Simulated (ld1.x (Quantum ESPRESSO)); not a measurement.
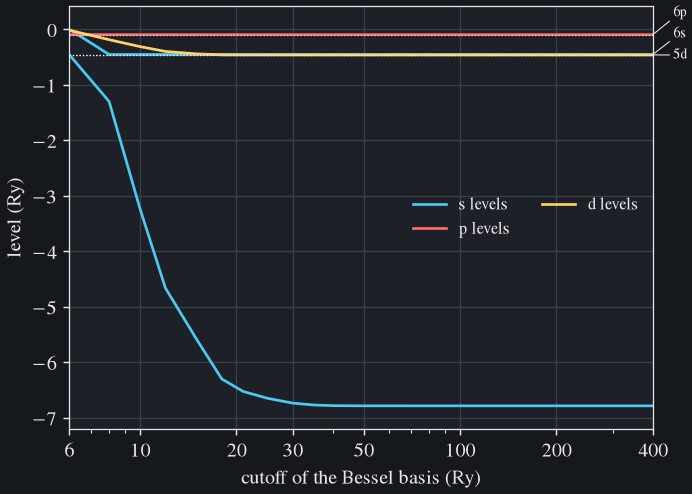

The pseudo-atom Hamiltonian at the reference potential is diagonalised in spherical Bessel functions (20 bohr box) up to the cutoff. Curves: the lowest levels of each channel that holds a bound state. Dotted lines: the all-electron valence levels.

Os (Z = 76), PAW, made with ld1.x (Quantum ESPRESSO) 7.5 (PBE, scalar-relativistic). Core [Xe] 4f14, reference 5d6 6s2 6p0. Waves: 6s (bound): rcutus 2.90 bohr; 6s channel at 0.05 Ry: rcutus 2.90 bohr; 6p (bound, empty): rcutus 3.00 bohr; 6p channel at 0.65 Ry: rcutus 3.00 bohr; 5d (bound): rcutus 2.25 bohr; 5d channel at -0.15 Ry: rcutus 2.25 bohr. Local part: all-electron potential smoothed inside 1.80 bohr (lloc = -1). Core correction: Bessel-smoothed model core, default radius (core density twice the valence density). Augmentation charge: BESSEL, radius 1.70 bohr.

> Does every curve settle on an all-electron level?

Ghost state below the valence levels: s at -92.3 eV. A ghost is a curve that settles on no dotted line: a bound state with no counterpart among the valence levels. The s ghost lies close to the 5s core level of the all-electron atom (-6.73 Ry), so the potential binds a state that should have stayed in the core. In Ry: s -6.78.

> Read the all-electron valence levels.

6s: -0.45 Ry; 6p: -0.09 Ry; 5d: -0.46 Ry.

> Does the ghost need a high cutoff to show?

The lowest s curve lies clearly below the lowest valence level of its channel from about 8 Ry on and ends at -6.78 Ry.

Cost: the calculation behind this needed 4.7 s (wall time) on one thread (processor not recorded).
